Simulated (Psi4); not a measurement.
# C3H6O3 (1,3,5-trioxane) at B3LYP/def2-SVP

What is the vertical singlet–triplet gap of C3H6O3 (1,3,5-trioxane) at B3LYP/def2-SVP? 

The results are computed with Psi4 1.11.

2 further runs of the same task are left out: 2 set aside as unsound or not needed.

## (1) Starting point

C3H6O3: 12 atoms, total charge 0, spin state singlet. As SMILES, `C1OCOCO1`. Geometry: relaxed at PBE0-D4/def2-TZVP. This is one conformer, not always the lowest.

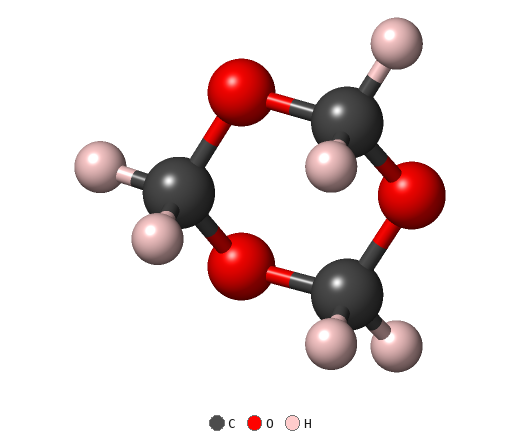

Viewed from a chosen angle; carbon dark grey, oxygen red, hydrogen pink.

## (2) Energy and gradient at B3LYP/def2-SVP

job.json

```json
{
 "schema_name": "qcschema_input",
 "schema_version": 1,
 "molecule": {
  "schema_name": "qcschema_molecule",
  "schema_version": 2,
  "symbols": ["C", "O", "C", "O", "C", "O", "H", "H", "H", "H", "H", "H"],
  "geometry": [2.38816029, 0.03488434, 0.72142185, 0.74852052, 1.70746204, 1.94602107, -1.49224113, 1.91937593, 0.56053056, -2.64983066, -0.4332953, 0.22812774, -0.97041216, -2.08149553, -0.97553332, 1.2771525, -2.34038801, 0.39092764, 4.048228, -0.20537544, 1.91092885, 2.92085518, 0.81942304, -1.13944816, -1.07999738, 2.76242055, -1.30532832, -2.78322643, 3.11226554, 1.6276778, -0.54288052, -1.36460903, -2.89005265, -1.86432821, -3.93066813, -1.07523527],
  "molecular_charge": 0,
  "molecular_multiplicity": 1,
  "fix_symmetry": "c1"
 },
 "driver": "gradient",
 "model": {
  "method": "b3lyp",
  "basis": "def2-SVP"
 },
 "keywords": {
  "puream": true,
  "e_convergence": 1e-09,
  "d_convergence": 1e-08,
  "scf_type": "pk",
  "dft_radial_points": 99,
  "dft_spherical_points": 590,
  "scf_properties": ["DIPOLE", "WIBERG_LOWDIN_INDICES", "MULLIKEN_CHARGES"]
 }
}
```

On the command line:

```
$ psi4 --qcschema job.json -n 1 --memory 2200MB
```

stdout, cut to the lines that bear on the results:

```text
[...]
  Running in c1 symmetry.
[...]
  Nuclear repulsion =  272.324953200246398
[...]
  Multiplicity = 1
[...]
  Nalpha       = 24
  Nbeta        = 24
[...]
    Number of basis functions: 114
[...]
   @RKS iter   1:  -343.10766625616913   -4.13587e-02   5.87290e-03 ADIIS/DIIS
[...]
   @RKS iter  11:  -343.30937571722154   -5.68434e-12   9.06002e-10 DIIS
[...]
    Orbital Energies [Eh]
    ---------------------
    Doubly Occupied:
       1A    -19.151779     2A    -19.151777     3A    -19.151660
       4A    -10.290298     5A    -10.290279     6A    -10.290276
       7A     -1.120597     8A     -1.022373     9A     -1.022367
      10A     -0.719432    11A     -0.719415    12A     -0.607149
      13A     -0.548099    14A     -0.543618    15A     -0.495586
      16A     -0.495574    17A     -0.448794    18A     -0.438643
      19A     -0.438635    20A     -0.339769    21A     -0.339727
      22A     -0.298425    23A     -0.298409    24A     -0.285256
[...]
  @RKS Final Energy:  -343.30937571722154
   => Energetics <=
    Nuclear Repulsion Energy =            272.3249532002463980
    One-Electron Energy =               -1008.4889186461458621
    Two-Electron Energy =                 428.7331049426497884
    DFT Exchange-Correlation Energy =     -35.8785152139718306
    Empirical Dispersion Energy =           0.0000000000000000
    VV10 Nonlocal Energy =                  0.0000000000000000
    Total Energy =                       -343.3093757172215419
[...]
 Multipole Moments:
 ------------------------------------------------------------------------------------
     Multipole            Electronic (a.u.)      Nuclear  (a.u.)        Total (a.u.)
 ------------------------------------------------------------------------------------
 L = 1.  Multiply by 2.5417464519 to convert [e a0] to [Debye]
 Dipole X            :         -0.5152249            0.6821997            0.1669747
 Dipole Y            :         -0.8801198            1.1653566            0.2852368
 Dipole Z            :          2.1177722           -2.8038313           -0.6860591
 Magnitude           :                                                    0.7615233
[...]
  Mulliken Charges: (a.u.)
   Center  Symbol    Alpha    Beta     Spin     Total
       1     C     2.81733  2.81733  0.00000  0.36534
       2     O     4.18302  4.18302  0.00000 -0.36603
       3     C     2.81733  2.81733  0.00000  0.36534
       4     O     4.18305  4.18305  0.00000 -0.36610
       5     C     2.81732  2.81732  0.00000  0.36536
       6     O     4.18305  4.18305  0.00000 -0.36609
       7     H     0.48727  0.48727  0.00000  0.02547
       8     H     0.51238  0.51238  0.00000 -0.02475
       9     H     0.51238  0.51238  0.00000 -0.02475
      10     H     0.48727  0.48727  0.00000  0.02546
      11     H     0.51235  0.51235  0.00000 -0.02470
[...]
  -Total Gradient:
     Atom            X                  Y                   Z
    ------   -----------------  -----------------  -----------------
       1        0.000547123987     0.001467335815    -0.003629684242
       2       -0.001031597162    -0.002253573661    -0.001629080760
       3        0.001060449962     0.001223473335    -0.003608376636
       4        0.002925876724     0.000256955978     0.000357264050
       5        0.000990610958     0.001744783102    -0.003411428819
       6       -0.001622678170     0.002472952932     0.000163574705
       7       -0.006044826695     0.000427290283    -0.003168045612
       8       -0.002847268846    -0.002314731987     0.005058775360
       9       -0.000400679898    -0.003500770326     0.005161222759
      10        0.004274755917    -0.004585305762    -0.002741878727
      11       -0.000740641763    -0.001004638027     0.006116162527
      12        0.002884735807     0.006056984711     0.001338038478
[...]
```

Run time: 29 s. Hardware: 1 thread of Intel Xeon 6975P-C (Granite Rapids), shared host; peak memory 0.83 GiB.

## (3) The triplet at the same level

job.py

```python
import psi4

psi4.set_memory('2200 MB')
psi4.set_num_threads(1)
psi4.core.set_output_file('run.log', False)

m = psi4.geometry("""
0 3
C      1.263760     0.018460     0.381760
O      0.396100     0.903550     1.029790
C     -0.789660     1.015690     0.296620
O     -1.402230    -0.229290     0.120720
C     -0.513520    -1.101480    -0.516230
O      0.675840    -1.238480     0.206870
H      2.142230    -0.108680     1.011220
H      1.545650     0.433620    -0.602970
H     -0.571510     1.461810    -0.690750
H     -1.472820     1.646940     0.861330
H     -0.287280    -0.722120    -1.529350
H     -0.986560    -2.080020    -0.568990
units angstrom
symmetry c1
""")

psi4.set_options({
    'basis': 'def2-SVP',
    'reference': 'uks',
    'puream': True,
    'e_convergence': 1e-09,
    'd_convergence': 1e-08,
    'scf_type': 'pk',
    'dft_radial_points': 99,
    'dft_spherical_points': 590,
    'maxiter': 100,
})

e_tot = psi4.gradient('b3lyp')
print('gradient / Eh bohr^-1')
print(e_tot.np.round(6))
```

On the command line:

```
$ python job.py
```

run.log, cut to the lines that bear on the results:

```text
[...]
  Running in c1 symmetry.
[...]
  Nuclear repulsion =  272.324953065605996
[...]
  Multiplicity = 3
[...]
  Nalpha       = 25
  Nbeta        = 23
[...]
    Number of basis functions: 114
[...]
   @UKS iter   1:  -342.76296338670295    3.03344e-01   5.58162e-03 DIIS/ADIIS
[...]
   @UKS iter  20:  -343.00612200673453   -1.76215e-12   6.75096e-09 DIIS
[...]
   @S^2 Observed:                2.003252921E+00
[...]
  @UKS Final Energy:  -343.00612200673453
   => Energetics <=
    Nuclear Repulsion Energy =            272.3249530656059960
    One-Electron Energy =               -1005.9062899055052185
    Two-Electron Energy =                 426.3330800450133893
    DFT Exchange-Correlation Energy =     -35.7578652118486744
    Empirical Dispersion Energy =           0.0000000000000000
    VV10 Nonlocal Energy =                  0.0000000000000000
    Total Energy =                       -343.0061220067345289
[...]
  -Total Gradient:
     Atom            X                  Y                   Z
    ------   -----------------  -----------------  -----------------
       1       -0.011625429623     0.015402994854    -0.044128459654
       2       -0.008155370722    -0.014433987283     0.027501567814
       3        0.022210926143    -0.001025494410    -0.042719982597
       4       -0.004118149613    -0.011845784364     0.029592254875
       5        0.017652724879     0.033832287229    -0.029390177907
       6       -0.008742272966    -0.009595259169     0.029398213463
       7       -0.012017332722     0.002462482995    -0.010496014539
       8       -0.000339527483    -0.006891486145     0.017870868028
       9       -0.006395919307    -0.003947884429     0.017617877183
      10        0.010041933389    -0.008251361233    -0.009582851504
      11       -0.005599982390    -0.010232907356     0.015202680996
      12        0.007084376950     0.014517215955    -0.000858785529
[...]
```

The script printed:

```text
gradient / Eh bohr^-1
[[-0.011625  0.015403 -0.044128]
 [-0.008155 -0.014434  0.027502]
 [ 0.022211 -0.001025 -0.04272 ]
 [-0.004118 -0.011846  0.029592]
 [ 0.017653  0.033832 -0.02939 ]
 [-0.008742 -0.009595  0.029398]
 [-0.012017  0.002462 -0.010496]
 [-0.00034  -0.006891  0.017871]
 [-0.006396 -0.003948  0.017618]
 [ 0.010042 -0.008251 -0.009583]
 [-0.0056   -0.010233  0.015203]
 [ 0.007084  0.014517 -0.000859]]
```

It took 64 s on 1 thread of Intel Xeon 6975P-C (Granite Rapids), shared host; peak memory 0.83 GiB.

## (4) Results

At B3LYP/def2-SVP:

```
                                        quantity          value
                           singlet: total energy  -343.30938 Eh
                          singlet: dipole moment         1.94 D
                            singlet: HOMO energy       -7.76 eV
                            singlet: LUMO energy        1.65 eV
                          singlet: HOMO–LUMO gap        9.41 eV
               singlet: largest force on an atom     0.352 eV/Å
                           triplet: total energy  -343.00612 Eh
                          triplet: dipole moment         1.79 D
     triplet: HOMO energy (highest over α and β)       -0.04 eV
                                   triplet: ⟨S²⟩          2.003
               triplet: largest force on an atom     2.477 eV/Å
vertical energy of the triplet above the singlet       8.252 eV
```

**Reading.** At this shape the triplet lies 8.25 eV (796 kJ/mol) above the singlet. The largest force (singlet) is 0.35 eV/Å: the shape isn't a stationary point for this species at this level. Mulliken charges (singlet) run from -0.37 on O4 to +0.37 on C5; they depend strongly on the basis.
